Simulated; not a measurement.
```
Mg Cd S
1.0
     4.14860    0.00000    0.00000
    -2.07430    3.59279    0.00000
     0.00000    0.00000   20.16663
Mg Cd S
2 4 6
Cartesian
  2.0743 1.1976 10.1277
  2.0743 1.1976 16.7651
  0.0000 2.3952 20.1172
  0.0000 2.3952 6.8466
  0.0000 2.3952 13.4856
  2.0743 1.1976 3.3942
  0.0000 2.3952 2.5198
  0.0000 2.3952 9.4154
  0.0000 2.3952 16.0526
  2.0743 1.1976 5.9649
  2.0743 1.1976 12.6007
  2.0743 1.1976 19.2382
```

Space group P3m1; a structure generated by program, which may or may not match a known phase.

The calculation used DFT PBE, scalar-relativistic, plane waves, PAW.

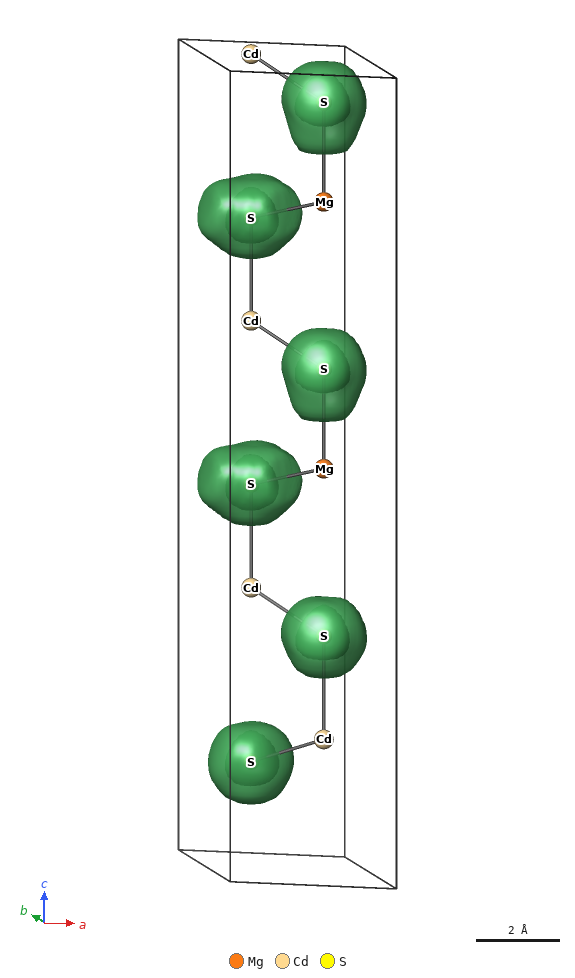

MgCd2S3. Isosurface of the electron localisation function at 0.8 (green), seen slightly off an axis. Only the valence region is drawn (cores and ρ < 0.01 e/Å³ removed). Sticks mark near contacts.

In a PAW calculation such maps are meaningful between the atoms, not at the nuclei.

**Where are the electrons localised?**

The ELF exceeds this value in six regions wrapped around S (the valence shell of each), counted in one cell of 12 atoms. Any copies at cell faces, edges or corners count once.

Values along some short contacts:
Mg–S (2.47 Å): the ELF peaks at about 0.90 in the valence shell of S, 0.9 Å from its nucleus, and falls to about 0.05 next to Mg: a closed-shell, largely ionic contact. Cd–S (2.55 Å): the ELF peaks at about 0.90 in the valence shell of S, 0.8 Å from its nucleus, and is about 0.35 at the midpoint.

Time and hardware: a run of the PBE cell relaxation behind this (12 atoms in its input) needed 2 min on one thread of Intel Xeon Platinum 8259CL (Skylake/Cascade Lake), with a peak memory of 0.69 GiB. Launch command: `dft run input.yaml --threads 1 --pin off --max-ram 2560MiB --backend cpu --events-out ev --progress --plain --runs-dir out`. The host was shared, and the program was a development build.
